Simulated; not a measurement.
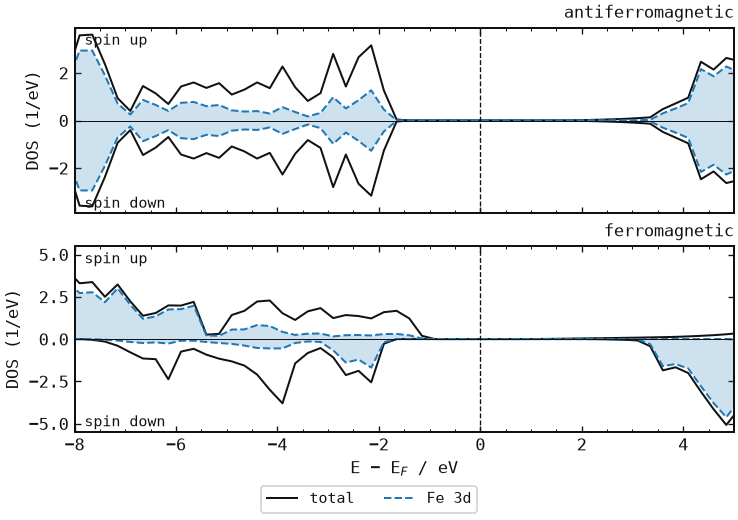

Spin-resolved densities of states of FeO, space group Fm-3m, 4 atoms in the cell, a structure borrowed from another compound, in two magnetic states on the same cell (spin down negative; each from its own Fermi level). Level of theory: DFT with r2SCAN, PAW plane waves, Ueff = 6.57 eV on Fe d, spin-polarised, 7×7×7 k mesh.

### How does the magnetic order change the electronic structure?

Antiferromagnetic: net moment 0.0 μB, local moments 7.7 μB in all, gap 3.04 eV; ferromagnetic: net moment 8.0 μB, local moments 8.0 μB in all, gap 1.80 eV.

### Which of these states is lowest in energy?

The two lowest lie within 7 meV an atom, the antiferromagnetic one lower, which is too close to call at this level.

The structure was built from a prototype or by substitution, so it need not be a known phase.

Time and hardware: of two timed runs behind this (inputs of 4 atoms), the shorter took 2.7 min of wall time and the longer 3.6 min, on one thread (processor not recorded). The program was a development build.
